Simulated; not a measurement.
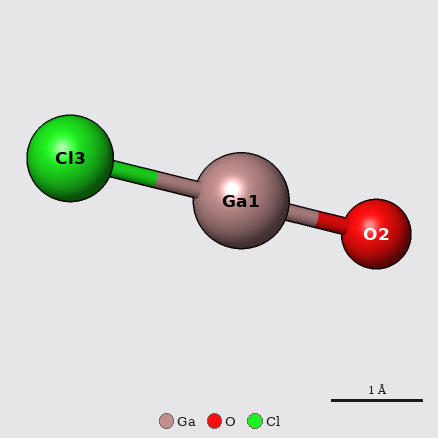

Numbered structure. The computed structure is the end point of a PBE0-D4/def2-TZVP optimisation.

What is the geometry at Ga1?

Answer. Ga1 has 2 neighbours (O2 at 1.64, Cl3 at 2.08 Å); the arrangement is linear.

The PBE0-D4/def2-TZVP relaxation behind this (3 atoms in its input) took 4.5 s of wall time on 4 threads (processor not recorded). The program was a development build.
